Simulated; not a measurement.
**K on Fe(100): change of the work function**

How does K on the hollow site change the work function of Fe(100) as the layer fills?

Program: an electronic-structure code. Level of theory: plane-wave DFT, PBE, built-in PAW. Results are calculated unless marked as measured.

### Step 1. Set-up

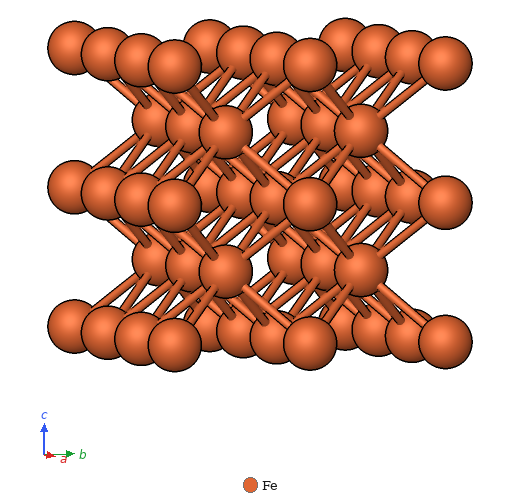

The starting structure, seen from the side, with the c axis up (iron orange). 3×2×1 cells are drawn. Some periodic images of atoms are drawn too.

The cell holds 5 atoms: 5 Fe. Cell: a = 2.870 Å, b = 2.870 Å, c = 23.740 Å, α = 90.0°, β = 90.0°, γ = 90.0°. Vacuum lies along c.

### Step 2. The clean slab

The bare slab comes first, as the zero from which every change is counted. The two lowest layers are held at bulk places and the upper ones relax. The dipole correction removes the false field that a one-sided slab makes across the periodic vacuum, so each face gets a flat vacuum level of its own.

input.yaml reads:

```yaml
crystal:
  lattice:
    - [2.87, 0.0, 0.0]
    - [0.0, 2.87, 0.0]
    - [0.0, 0.0, 23.74]
  atoms:
    - { symbol: Fe, position: [0.0, 0.0, 0.3791069924], spin: 2.5 }
    - { symbol: Fe, position: [0.5, 0.5, 0.4395534962], spin: 2.5 }
    - { symbol: Fe, position: [0.0, 0.0, 0.5], spin: 2.5 }
    - { symbol: Fe, position: [0.5, 0.5, 0.5604465038], spin: 2.5 }
    - { symbol: Fe, position: [0.0, 0.0, 0.6208930076], spin: 2.5 }
magnetization:
  spin_polarized: true
kpoints:
  mp_grid: { grid: [10, 10, 1] }
hamiltonian:
  xc: pbe
scf:
  occupations: { method: fermi_dirac, width: 0.1 }
  convergence: { dr2_threshold: 1.0e-08 }
efield:
  axis: 3
  dipole_correction: true
  ramp_position: 0.97
  ramp_width: 0.06
relax:
  f_tol: 0.02
  max_steps: 60
  constraints: [{ sites: [0, 1] }]
output:
  write_potential: true
  write_density: true
  volumetric_format: npy
```

Launch:

```
$ dft run input.yaml --threads 4 --pin off --max-ram 12288MiB --backend cpu --events-out ev --progress --plain --runs-dir out
```

Numbers of over 12 decimals in the logs are rounded to 6 here.

The program printed:

```text
Engine: dft, aarch64-unknown-linux-gnu
Pseudopotentials: kind: paw
Pseudopotential: Fe, paw, valence charge 16, recommended cutoff 420 eV (normal), Fe.paw
Functional definition: PBE
  parameter kappa = 0.804
  parameter beta = 0.066725
  exchange = pbe_x(kappa = kappa, mu = beta*pi^2/3)
  correlation = pbe_c(beta = beta)
Crystal: 5 atoms, lattice volume = 195.544 Å³
Basis set: ecut = 420 eV, 3827 PW (Γ), exchange–correlation on 40×40×320 points (8 copies of the dense FFT grid, shifted against one another)
Bands: 56, of which v1, the nominal top of the filled ones, is band 40 counted from 1 (39 counted from 0)
Symmetry: 8 space group operations
k-points: 21 of 100
Non-local potential: Fe, projectors of the file, l = 0: 3, l = 1: 2, l = 2: 3, l = 3: 1
PAW form: soft (Blöchl's): semilocal exchange-correlation on the pseudo side does not see the compensation charge
PAW one-centre angular grid: Fe, 590 points (default); XC on 64 Gauss nodes
Initial density: superposition of atomic densities (neutral atoms: chi_scale 0, normalization atom)
Starting moments: Σ|m| = 12.5 μB on 5 of 5 sites
Initial wavefunctions: pseudopotential atomic-orbital guess
Functional: x = pbe(κ = 0.804, μ = 0.219515), c = pbe(β = 0.066725)
SCF iter   1: F=—  HF=-22399.003503 eV  |F-HF|=—  |Δ(HF+E_count)|=         —  Δρ=4.37e-2 (↑1.80e-2 ↓4.37e-2)  dr2=1.35e1  dr2_m=1.15e0  M=12.634 μB ∫|m|=12.767 μB  β_m=1.00  ethr=3.10e-3  p=0.000 e·Å  D=1.02e-13 V/Å  ΔV_dip=-0.00 eV  dr2_dipole=4.20e-8  V_vac-E_F(+/−)=7.33/7.33 eV  ⟨swp⟩=10.5  Hψ=12217  notcnv=0  defer=27
Mixer restart at iter 1: flushing history
efield: sawtooth ramp at fractional position 0.9700 (set: `efield.ramp_position`, or a place that a band, a saddle search or an elastic batch's reference lends), width 0.0600; the density the first Hamiltonian is built on has a dipole p = 0.000 e·Å; the dipole correction subtracts the counter field D = 1.02e-13 V/Å, which shifts the + side's vacuum level by -0.00 eV against the − side's; the planar-averaged density in the ramp window peaks in size at 5.2e-7 e/Å³
preconditioner: auto → LDOS  [metal: Δε(μ)=0.007 eV  Ē_g=6.349 eV  σ=0.100 eV  W_gap=0.02  n_scr=44 (ndim 8)  ℏωp=16.8 eV  f_vac=0.612  D(μ)=7.07/eV (n_scr^D=62)]
spin=Collinear: LDOS preconditioning applied to the charge; magnetization (m = ρ↑ − ρ↓) channel mixes plain (no charge-response kernel on spin).
SCF iter   2: F=—  HF=-22397.245950 eV  |F-HF|=—  |Δ(HF+E_count)|=    1.76e0  Δρ=1.34e-2 (↑1.34e-2 ↓1.11e-2)  dr2=2.59e0  dr2_m=1.32e-1  M=12.888 μB ∫|m|=13.263 μB  β_m=0.36  ethr=3.10e-3  p=-0.000 e·Å  D=-2.88e-6 V/Å  ΔV_dip=0.00 eV  dr2_dipole=3.54e-10  V_vac-E_F(+/−)=5.73/5.73 eV  ⟨swp⟩=3.1  Hψ=4350  notcnv=0  defer=109
density mixer auto → msr1: a metal under ldos (density of states about μ 2.82 of a free-electron gas's, 44 screened modes)
SCF iter   3: F=—  HF=-22398.654338 eV  |F-HF|=—  |Δ(HF+E_count)|=    1.41e0  Δρ=6.93e-3 (↑6.93e-3 ↓4.42e-3)  dr2=2.25e-1  dr2_m=2.80e-2  M=12.936 μB ∫|m|=13.432 μB  β_m=0.46  ethr=3.10e-3  p=-0.000 e·Å  D=-2.69e-6 V/Å  ΔV_dip=0.00 eV  dr2_dipole=1.02e-10  V_vac-E_F(+/−)=4.59/4.59 eV  ⟨swp⟩=2.8  Hψ=3467  notcnv=0  defer=109
SCF iter   4: F=—  HF=-22399.651566 eV  |F-HF|=—  |Δ(HF+E_count)|=         —  Δρ=7.29e-3 (↑7.29e-3 ↓5.75e-3)  dr2=4.31e-2  dr2_m=6.48e-2  M=13.322 μB ∫|m|=13.873 μB  β_m=0.46  ethr=2.81e-4  p=-0.000 e·Å  D=-2.74e-6 V/Å  ΔV_dip=0.00 eV  dr2_dipole=8.19e-10  V_vac-E_F(+/−)=3.98/3.98 eV  ⟨swp⟩=3.2  Hψ=4234  notcnv=0  defer=104
SCF iter   5: F=—  HF=-22399.843925 eV  |F-HF|=—  |Δ(HF+E_count)|=   1.92e-1  Δρ=3.26e-3 (↑3.26e-3 ↓2.72e-3)  dr2=1.19e-2  dr2_m=1.36e-2  M=13.297 μB ∫|m|=13.869 μB  β_m=0.64  ethr=5.39e-5  p=0.000 e·Å  D=1.58e-7 V/Å  ΔV_dip=-0.00 eV  dr2_dipole=1.92e-10  V_vac-E_F(+/−)=3.79/3.79 eV  ⟨swp⟩=2.6  Hψ=4896  notcnv=0  defer=103
SCF iter   6: F=—  HF=-22399.878917 eV  |F-HF|=—  |Δ(HF+E_count)|=   3.50e-2  Δρ=2.03e-3 (↑2.03e-3 ↓1.44e-3)  dr2=5.84e-3  dr2_m=3.98e-3  M=13.344 μB ∫|m|=13.919 μB  β_m=0.73  ethr=1.49e-5  p=0.000 e·Å  D=4.60e-7 V/Å  ΔV_dip=-0.00 eV  dr2_dipole=5.46e-12  V_vac-E_F(+/−)=3.83/3.83 eV  ⟨swp⟩=2.6  Hψ=4731  notcnv=0  defer=105
SCF iter   7: F=—  HF=-22399.879975 eV  |F-HF|=—  |Δ(HF+E_count)|=   1.06e-3  Δρ=5.22e-4 (↑5.22e-4 ↓3.80e-4)  dr2=5.49e-4  dr2_m=1.84e-4  M=13.333 μB ∫|m|=13.913 μB  β_m=0.76  ethr=7.30e-6  p=0.000 e·Å  D=4.57e-7 V/Å  ΔV_dip=-0.00 eV  dr2_dipole=3.33e-14  V_vac-E_F(+/−)=3.82/3.82 eV  ⟨swp⟩=2.1  Hψ=4009  notcnv=0  defer=105
SCF iter   8: F=—  HF=-22399.880296 eV  |F-HF|=—  |Δ(HF+E_count)|=   3.21e-4  Δρ=2.47e-4 (↑2.47e-4 ↓2.37e-4)  dr2=2.20e-4  dr2_m=3.22e-5  M=13.336 μB ∫|m|=13.918 μB  β_m=0.72  ethr=6.87e-7  p=0.000 e·Å  D=2.62e-7 V/Å  ΔV_dip=-0.00 eV  dr2_dipole=1.33e-11  V_vac-E_F(+/−)=3.83/3.83 eV  ⟨swp⟩=3.4  Hψ=4943  notcnv=0  defer=106
SCF iter   9: F=—  HF=-22399.880313 eV  |F-HF|=—  |Δ(HF+E_count)|=   1.73e-5  Δρ=9.58e-5 (↑8.22e-5 ↓9.58e-5)  dr2=2.78e-5  dr2_m=8.75e-6  M=13.339 μB ∫|m|=13.921 μB  β_m=0.86  ethr=2.75e-7  p=0.000 e·Å  D=8.24e-8 V/Å  ΔV_dip=-0.00 eV  dr2_dipole=1.96e-11  V_vac-E_F(+/−)=3.83/3.83 eV  ⟨swp⟩=2.1  Hψ=3752  notcnv=0  defer=110
SCF iter  10: F=—  HF=-22399.880329 eV  |F-HF|=—  |Δ(HF+E_count)|=   1.57e-5  Δρ=6.14e-5 (↑6.14e-5 ↓2.52e-5)  dr2=1.06e-5  dr2_m=1.01e-6  M=13.340 μB ∫|m|=13.922 μB  β_m=0.75  ethr=3.47e-8  p=0.000 e·Å  D=9.23e-8 V/Å  ΔV_dip=-0.00 eV  dr2_dipole=3.20e-11  V_vac-E_F(+/−)=3.83/3.83 eV  ⟨swp⟩=2.1  Hψ=4072  notcnv=0  defer=110
SCF iter  11: F=—  HF=-22399.880327 eV  |F-HF|=—  |Δ(HF+E_count)|=   2.05e-6  Δρ=3.46e-5 (↑3.46e-5 ↓2.11e-5)  dr2=3.10e-6  dr2_m=4.92e-7  M=13.340 μB ∫|m|=13.922 μB  β_m=0.69  ethr=1.32e-8  p=-0.000 e·Å  D=-5.77e-9 V/Å  ΔV_dip=0.00 eV  dr2_dipole=6.91e-12  V_vac-E_F(+/−)=3.83/3.83 eV  ⟨swp⟩=2.4  Hψ=3919  notcnv=0  defer=110
SCF iter  12: F=—  HF=-22399.880327 eV  |F-HF|=—  |Δ(HF+E_count)|=   2.25e-7  Δρ=4.89e-6 (↑4.75e-6 ↓4.89e-6)  dr2=6.17e-8  dr2_m=2.70e-8  M=13.340 μB ∫|m|=13.922 μB  β_m=0.84  ethr=3.87e-9  p=0.000 e·Å  D=3.88e-8 V/Å  ΔV_dip=-0.00 eV  dr2_dipole=3.63e-12  V_vac-E_F(+/−)=3.84/3.84 eV  ⟨swp⟩=2.8  Hψ=3784  notcnv=0  defer=108
SCF iter  13: F=—  HF=-22399.880327 eV  |F-HF|=—  |Δ(HF+E_count)|=   9.23e-8  Δρ=1.66e-6 (↑1.66e-6 ↓1.08e-6)  dr2=9.88e-9  dr2_m=1.96e-9  M=13.340 μB ∫|m|=13.922 μB  β_m=0.87  ethr=7.72e-11  p=-0.000 e·Å  D=-4.16e-8 V/Å  ΔV_dip=0.00 eV  dr2_dipole=3.81e-12  V_vac-E_F(+/−)=3.84/3.84 eV  ⟨swp⟩=3.0  Hψ=4409  notcnv=0  defer=108
[...]
spin=Collinear: LDOS preconditioning applied to the charge; magnetization (m = ρ↑ − ρ↓) channel mixes plain (no charge-response kernel on spin).
SCF iter   2: F=—  HF=-22399.901306 eV  |F-HF|=—  |Δ(HF+E_count)|=   5.65e-3  Δρ=7.65e-4 (↑7.18e-4 ↓7.65e-4)  dr2=5.65e-3  dr2_m=1.54e-4  M=13.227 μB ∫|m|=13.785 μB  β_m=0.32  ethr=2.71e-5  p=0.001 e·Å  D=5.24e-4 V/Å  ΔV_dip=-0.01 eV  dr2_dipole=6.35e-4  V_vac-E_F(+/−)=3.82/3.83 eV  ⟨swp⟩=2.0  Hψ=3723  notcnv=0  defer=107
density mixer auto → msr1: a metal under ldos (density of states about μ 2.50 of a free-electron gas's, 44 screened modes)
SCF iter   3: F=—  HF=-22399.900967 eV  |F-HF|=—  |Δ(HF+E_count)|=   3.39e-4  Δρ=7.20e-4 (↑7.20e-4 ↓3.88e-4)  dr2=1.64e-3  dr2_m=3.29e-4  M=13.224 μB ∫|m|=13.780 μB  β_m=0.59  ethr=7.06e-6  p=0.001 e·Å  D=5.33e-4 V/Å  ΔV_dip=-0.01 eV  dr2_dipole=2.23e-4  V_vac-E_F(+/−)=3.82/3.83 eV  ⟨swp⟩=1.4  Hψ=2453  notcnv=0  defer=108
SCF iter   4: F=—  HF=-22399.901537 eV  |F-HF|=—  |Δ(HF+E_count)|=   5.70e-4  Δρ=3.39e-4 (↑3.39e-4 ↓1.78e-4)  dr2=2.35e-4  dr2_m=1.05e-4  M=13.220 μB ∫|m|=13.775 μB  β_m=0.69  ethr=2.05e-6  p=-0.000 e·Å  D=-7.02e-5 V/Å  ΔV_dip=0.00 eV  dr2_dipole=7.90e-5  V_vac-E_F(+/−)=3.83/3.83 eV  ⟨swp⟩=2.0  Hψ=3512  notcnv=0  defer=108
SCF iter   5: F=—  HF=-22399.901521 eV  |F-HF|=—  |Δ(HF+E_count)|=   1.63e-5  Δρ=1.20e-4 (↑8.78e-5 ↓1.20e-4)  dr2=3.60e-5  dr2_m=8.21e-6  M=13.220 μB ∫|m|=13.776 μB  β_m=0.72  ethr=2.94e-7  p=-0.001 e·Å  D=-6.31e-4 V/Å  ΔV_dip=0.01 eV  dr2_dipole=3.01e-7  V_vac-E_F(+/−)=3.85/3.83 eV  ⟨swp⟩=2.5  Hψ=4012  notcnv=0  defer=108
SCF iter   6: F=—  HF=-22399.901529 eV  |F-HF|=—  |Δ(HF+E_count)|=   8.21e-6  Δρ=1.37e-4 (↑1.37e-4 ↓4.35e-5)  dr2=3.25e-5  dr2_m=8.16e-6  M=13.219 μB ∫|m|=13.774 μB  β_m=0.62  ethr=4.50e-8  p=-0.001 e·Å  D=-8.22e-4 V/Å  ΔV_dip=0.02 eV  dr2_dipole=1.75e-6  V_vac-E_F(+/−)=3.85/3.83 eV  ⟨swp⟩=2.6  Hψ=4456  notcnv=0  defer=107
SCF iter   7: F=—  HF=-22399.901519 eV  |F-HF|=—  |Δ(HF+E_count)|=   1.03e-5  Δρ=2.52e-5 (↑2.52e-5 ↓1.43e-5)  dr2=9.01e-7  dr2_m=5.91e-7  M=13.220 μB ∫|m|=13.774 μB  β_m=0.75  ethr=4.06e-8  p=-0.001 e·Å  D=-9.66e-4 V/Å  ΔV_dip=0.02 eV  dr2_dipole=1.26e-7  V_vac-E_F(+/−)=3.85/3.83 eV  ⟨swp⟩=2.4  Hψ=3818  notcnv=0  defer=107
SCF iter   8: F=—  HF=-22399.901519 eV  |F-HF|=—  |Δ(HF+E_count)|=   3.88e-7  Δρ=1.53e-5 (↑1.53e-5 ↓1.23e-5)  dr2=8.67e-7  dr2_m=1.17e-7  M=13.220 μB ∫|m|=13.774 μB  β_m=0.63  ethr=1.13e-9  p=-0.001 e·Å  D=-1.03e-3 V/Å  ΔV_dip=0.02 eV  dr2_dipole=2.45e-8  V_vac-E_F(+/−)=3.86/3.83 eV  ⟨swp⟩=2.6  Hψ=4448  notcnv=0  defer=107
SCF iter   9: F=—  HF=-22399.901519 eV  |F-HF|=—  |Δ(HF+E_count)|=   8.38e-8  Δρ=4.37e-6 (↑2.92e-6 ↓4.37e-6)  dr2=6.66e-8  dr2_m=1.32e-8  M=13.220 μB ∫|m|=13.774 μB  β_m=0.62  ethr=1.08e-9  p=-0.001 e·Å  D=-1.05e-3 V/Å  ΔV_dip=0.02 eV  dr2_dipole=5.86e-9  V_vac-E_F(+/−)=3.86/3.83 eV  ⟨swp⟩=2.2  Hψ=3660  notcnv=0  defer=107
SCF iter  10: F=—  HF=-22399.901519 eV  |F-HF|=—  |Δ(HF+E_count)|=   1.79e-8  Δρ=3.84e-6 (↑3.84e-6 ↓1.51e-6)  dr2=3.15e-8  dr2_m=3.97e-9  M=13.220 μB ∫|m|=13.774 μB  β_m=0.51  ethr=8.32e-11  p=-0.001 e·Å  D=-1.05e-3 V/Å  ΔV_dip=0.02 eV  dr2_dipole=2.77e-10  V_vac-E_F(+/−)=3.86/3.83 eV  ⟨swp⟩=2.7  Hψ=4182  notcnv=0  defer=107
SCF iter  11: F=—  HF=-22399.901519 eV  |F-HF|=—  |Δ(HF+E_count)|=   7.20e-9  Δρ=7.34e-7 (↑7.34e-7 ↓6.39e-7)  dr2=1.19e-9  dr2_m=3.53e-10  M=13.220 μB ∫|m|=13.774 μB  β_m=0.50  ethr=3.93e-11  p=-0.001 e·Å  D=-1.06e-3 V/Å  ΔV_dip=0.03 eV  dr2_dipole=1.50e-12  V_vac-E_F(+/−)=3.86/3.83 eV  ⟨swp⟩=2.6  Hψ=3973  notcnv=0  defer=107
SCF iter  12: F=-22399.901519 eV  HF=-22399.901519 eV  |F-HF|=2.99e-9  |Δ(HF+E_count)|=   6.75e-9  Δρ=1.27e-6 (↑3.93e-7 ↓1.27e-6)  dr2=7.26e-9  dr2_m=5.34e-10  M=13.220 μB ∫|m|=13.774 μB  ethr=1.49e-12  p=-0.001 e·Å  D=-1.05e-3 V/Å  ΔV_dip=0.03 eV  dr2_dipole=5.10e-10  V_vac-E_F(+/−)=3.86/3.83 eV  ⟨swp⟩=5.6  Hψ=12911  notcnv=0
SCF 3 converged in 12 iterations: F = -22399.901519 eV  dr2 = 7.26e-9
relax step   3: F+E_penalty+E_count = -22399.90151905 eV  Δ(F+E_penalty+E_count) = -6.180e-3 eV  max|allowed force component| = 1.748e-2 eV/Å  Δτ_max = 0.0544 Å  (12 SCF iters, accepted)
NSCF: frozen V_eff on 21 k-points
the band table was solved once a step of the walk had ended and its energy, with any forces and stress, was formed, with the checks that follow a solve (13246 applications of the Hamiltonian). They found nothing against the state; the energy, forces and stress were not computed again (output.eigenvalues in the input reference)
WARN: The output density's exchange-correlation potential varies sharply where the density is thin. Do not read a vacuum level from v_tot or v_xc, or from such a field of the output density. On a cell that repeats whose density bears no net charge and no dipole along the vacuum's axis use v_es (v_loc + v_h of the components); under efield.dipole_correction with no amplitude use v_es + v_field, which holds any externa [...]
SCF converged after 12 iterations
Magnetization: 13.2196 μB (46.6098 up, 33.3902 down)
Absolute magnetization: 13.7748 μB (∫|ρ↑−ρ↓|, with the PAW one-centre terms)
Spin contamination: 0.2269 ħ² per cell (⟨S²⟩ above its minimum at these occupations)
Per-site moments (μB) at R_I (Å): [(2.971256, 1.025266), (2.378410, 1.021198), (2.502540, 1.021198), (2.306174, 1.004049), (2.917643, 1.004049)]
Free energy (F): -22399.901519 eV
Harris-Foulkes:  -22399.901519 eV  (|F-HF|=2.99e-9)
Internal energy: -22399.717438 eV  (E = F + TS)
E sigma→0 (E₀):  -22399.809479 eV
Entropy (-TS):   -0.184081 eV (-36.816 meV/atom)
Fermi energy:    2.830636 eV
Dipole field:    D = -0.001086 V/Å  (p = -0.001173 e·Å, saw-weighted, corrected)
Work function:   Φ+ = 3.8562 eV   Φ− = 3.8304 eV
Levels:          The Fermi level and band energies are counted from a zero that moves with the ramp; work functions are not
--- Per-component energies (eV) ---
  E_band       = -2318.881931
  E_kinetic    = 1740.074507
  E_local      = -149140.443791  (includes V_loc(G=0)·N_el)
  E_nonlocal   = 1108.494206
  E_hartree    = 73116.063402
  E_xc         = -582.133596
  E_vxc        = -749.021399  (∫ρ·V_xc dr)
  E_paw        = -6841.218724  (= ΣΔE_a)
  E_vpaw       = -1510.109344  (= ΣTr[D̂ρ^β])
  E_aug_tail   = 0.004031  (compensation charges beyond the density's cutoff)
  E_efield     = 0.000001  (sawtooth field / dipole correction)
  E_vefield    = -0.002345  (∫n·V_field dr)
  E_ewald      = 58199.442526
  E_smearing   = -0.184081  (= −TS)
  E_closure    = -0.000000  (closes the sum)
  Σ components = -22399.901519   (vs F -22399.901519, Δ=0.00e0)
--- Forces (eV/Å), atoms counted from 1 ---
  atom   1  Fe     0.00000000     0.00000000     0.44641193
  atom   2  Fe     0.00000000     0.00000000    -0.44525862
  atom   3  Fe     0.00000000     0.00000000    -0.00422702
  atom   4  Fe     0.00000000     0.00000000    -0.01439275
  atom   5  Fe     0.00000000     0.00000000     0.01747691
  max |Σ_I F_I| component: 1.05e-5 eV/Å
--- Band table (eV; the first three rows and the last of 42) ---
  k-point 0 ↑: bands = [... 36 lower, 0.7054, 0.8088, 0.9244, 1.2657, 1.4139, 1.4694, 1.4694, 1.8781, ... 12 higher]
  k-point 1 ↑: bands = [... 36 lower, 0.9404, 0.9430, 0.9953, 1.1268, 1.4384, 1.4458, 1.7296, 1.8519, ... 12 higher]
  k-point 2 ↑: bands = [... 36 lower, 1.0355, 1.0810, 1.1540, 1.3622, 1.4440, 1.4691, 1.8594, 1.8829, ... 12 higher]
  k-point 20 ↓: bands = [... 36 lower, 4.1769, 4.5081, 4.6201, 4.6580, 4.6787, 4.7452, 4.7685, 4.8144, ... 12 higher]
--- Relaxed structure (3 steps of the walk, 3 accepted, 0 SCFs on fresh bases) ---
  F+E_penalty+E_count = -22399.90151905 eV   max|allowed force component| = 1.748e-2 eV/Å
  atoms:
    - { symbol: Fe, position: [0.0, 0.0, 0.3791069924] }
    - { symbol: Fe, position: [0.5, 0.5, 0.4395534962] }
    - { symbol: Fe, position: [0, 0.0, 0.499278] }
    - { symbol: Fe, position: [0.5, 0.5, 0.559881] }
    - { symbol: Fe, position: [0, 0.0, 0.616492] }
```

The job ended after 61 s (4 threads of Arm Neoverse V1, shared host; peak memory 0.75 GiB; 3.9 min of CPU time).

Step by step:

| step | energy less that of the first step (eV) | largest force component (eV/Å) |
| --- | --- | --- |
| 1 | 0.0000 | 0.4526 |
| 2 | -0.0150 | 0.2499 |
| 3 | -0.0212 | 0.0175 |

Forces are held to the 8 operations that the run works with; a distortion that breaks them can't arise in this run.

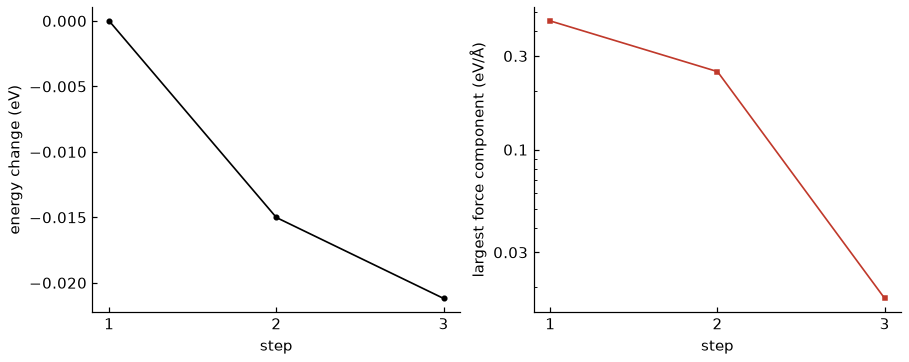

Energy and largest force along the relaxation.

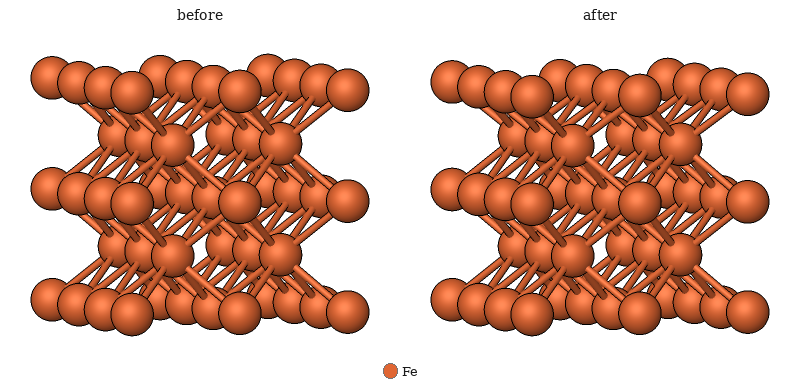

Before and after, at one scale.

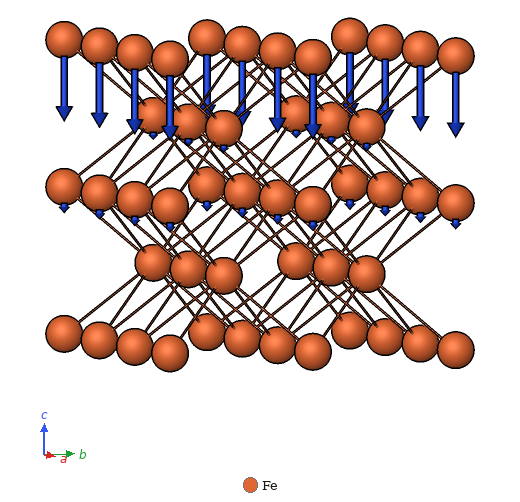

Displacements in the relaxation, exaggerated; the longest in the cell stands for 0.10 Å. 3×2×1 cells are drawn. Some periodic images of atoms are drawn too.

The atoms that moved most (Å):

| atom | dx | dy | dz | length |
| --- | --- | --- | --- | --- |
| Fe5 | 0.000 | 0.000 | -0.104 | 0.104 |
| Fe3 | 0.000 | 0.000 | -0.017 | 0.017 |
| Fe4 | 0.000 | 0.000 | -0.013 | 0.013 |

The relaxed structure:

```cif
data_structure
_symmetry_space_group_name_H-M 'P 1'
_symmetry_Int_Tables_number 1
_cell_length_a 2.8700
_cell_length_b 2.8700
_cell_length_c 23.7400
_cell_angle_alpha 90.000
_cell_angle_beta 90.000
_cell_angle_gamma 90.000
_cell_volume 195.54
loop_
_atom_site_label
_atom_site_type_symbol
_atom_site_fract_x
_atom_site_fract_y
_atom_site_fract_z
_atom_site_occupancy
Fe1 Fe 0.00000 0.00000 0.37911 1
Fe2 Fe 0.50000 0.50000 0.43955 1
Fe3 Fe 0.00000 0.00000 0.49928 1
Fe4 Fe 0.50000 0.50000 0.55988 1
Fe5 Fe 0.00000 0.00000 0.61649 1
```

This step gave:

```yaml
energy_at_zero_smearing: -22399.8095 eV
total_moment: 13.22 μB
site_moments: 2.971, 2.378, 2.503, 2.306, 2.918 μB
work_function_upper_face: 3.856 eV
work_function_lower_face: 3.830 eV
dipole_along_the_normal: -0.001173 e·Å
step_between_the_vacuum_levels: 0.02578 eV
```

(Part 1 of 7 ends here.)

[Logs are printed without paths, hosts, clocks, repeated set-up lines and the standing remarks that a program may print on its own settings, such as how far it seeks lower states.]

[Hosts, paths, dates, database ids (printed as entryN), source tags and the programs' standing remarks are cut or masked in the printed files.]

[Maps of the electrostatic potential energy from the program leave out the sawtooth potential of an applied field or a dipole correction, so their vacuum need not be flat; planar profiles and work functions include it.]
